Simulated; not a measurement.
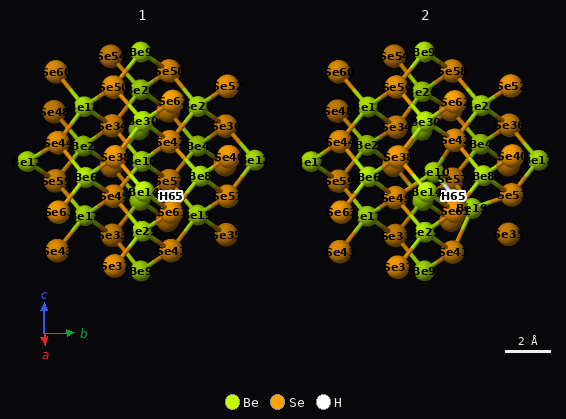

Two geometries of a defect cell of composition Be₃₂Se₃₂H (cell charge −1), drawn at one scale. One is the start of a relaxation, the other its converged end. Style: ball-and-stick. Shown: the atoms within 5.8 Å of the atom that moves most (axes of the cell of the calculation (origin shifted)), from a free direction.

These are results of an electronic-structure code, DFT, PBEsol, PAW, plane waves, not measurements. (plane-wave cutoff 420 eV; k-point mesh 1 × 1 × 1; mesh shifted by (0.25, 0.25, 0.25); no spin polarisation; atoms relaxed in a fixed cell; force threshold 0.03 eV/Å; at most 80 steps)

Which geometry has the lower energy?

Structure 2 is the relaxed one. A Be atom moves most: 0.67 Å along [1 1 −1]. Largest moves by element: Be 0.67 Å, Se 0.22 Å, H 0.12 Å. The cell stays as it was. Near-neighbour distances that change, for instance: Be–H 2.204 → 1.462 Å, Be–H 2.168 → 1.462 Å, Be–Se 2.251 → 2.842 Å, Be–Se 2.270 → 2.186 Å. New bonds form, among them: Be–H (2.17 → 1.46 Å), Be–H (2.20 → 1.46 Å). Among the angles between lasting bonds that change: Be–Se–Be 109.3° → 67.4°, Be–Se–Be 110.0° → 91.3°, Be–Se–Be 109.3° → 91.3°. After 11 geometry steps the energy has fallen by 1.435 eV per cell of the calculation. The largest force component goes from 0.99 to 0.021 eV/Å.

Limits of the set-up: the cell is charged, on a uniform background, and energies carry no finite-size correction.

Timing: the PBEsol relaxation behind this (65 atoms in its input) took 7.1 s on one NVIDIA GB200 GPU, with 8 threads of Arm Neoverse V2. The command was `dft run in.yaml --threads 8 --pin off --max-ram 118750MiB --runs-dir r --events-out ev --progress --plain --backend cuda --devices 0, --max-vram 170GiB`. The host was shared, and the program was a development build.
